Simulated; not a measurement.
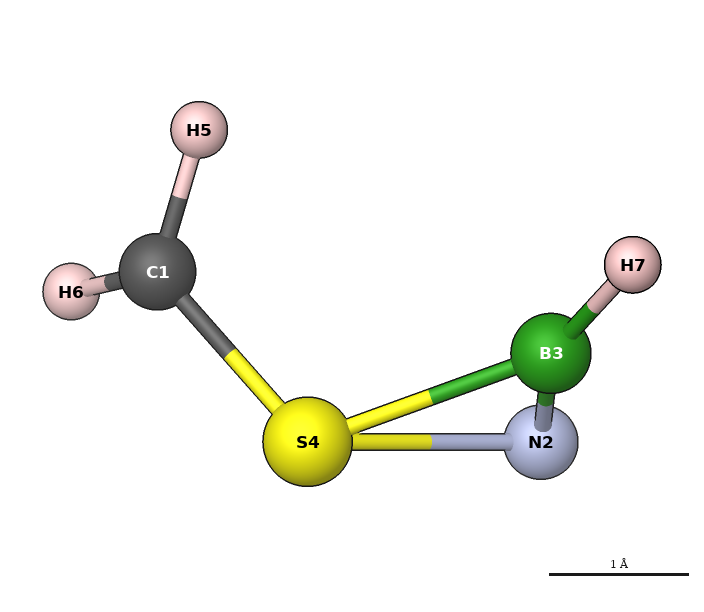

Atoms carry their numbers in the input. Charge −1, singlet. The computed structure is the end point of a PBE0-D4/def2-TZVPD optimisation. No frequency run is at hand to confirm it as a minimum.

Estimate the angles S4–C1–H5, S4–C1–H6, H5–C1–H6, B3–N2–S4, N2–B3–S4, N2–B3–H7, S4–B3–H7, C1–S4–N2, C1–S4–B3, N2–S4–B3.

```csv
angle,degrees
S4–C1–H5,118.4
S4–C1–H6,116.0
H5–C1–H6,115.6
B3–N2–S4,67.2
N2–B3–S4,72.3
N2–B3–H7,152.3
S4–B3–H7,135.4
C1–S4–N2,117.6
C1–S4–B3,112.2
N2–S4–B3,40.5
```

Run time: a run of the PBE0-D4/def2-TZVPD calculation behind this (7 atoms in its input) needed 48 s of wall time on 2 threads of Arm Neoverse V2. The host was shared, so the time is rough. The program was a development build.
